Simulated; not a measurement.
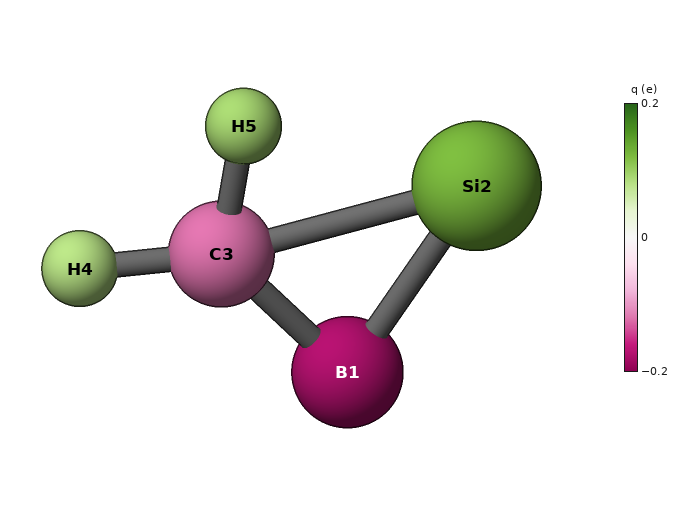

Atoms are coloured by their Mulliken charges. State: neutral, doublet. The computed structure is the end point of a PBE-D4/def2-SVP optimisation. No frequency run is at hand to confirm it as a minimum. Method: UKS PBE-D4/def2-SVP.

Give the Mulliken charges atom by atom.

```
atom  value (e)
  B1      −0.17
 Si2       0.12
  C3      −0.12
  H4       0.08
  H5       0.09
```

Mulliken values depend strongly on the basis set and can even reverse the polarity of a bond.

The run behind this (5 atoms in its input) took 7 s on 2 threads of Intel Xeon 6975P-C. The host was shared, so the time is rough. The program was a development build.
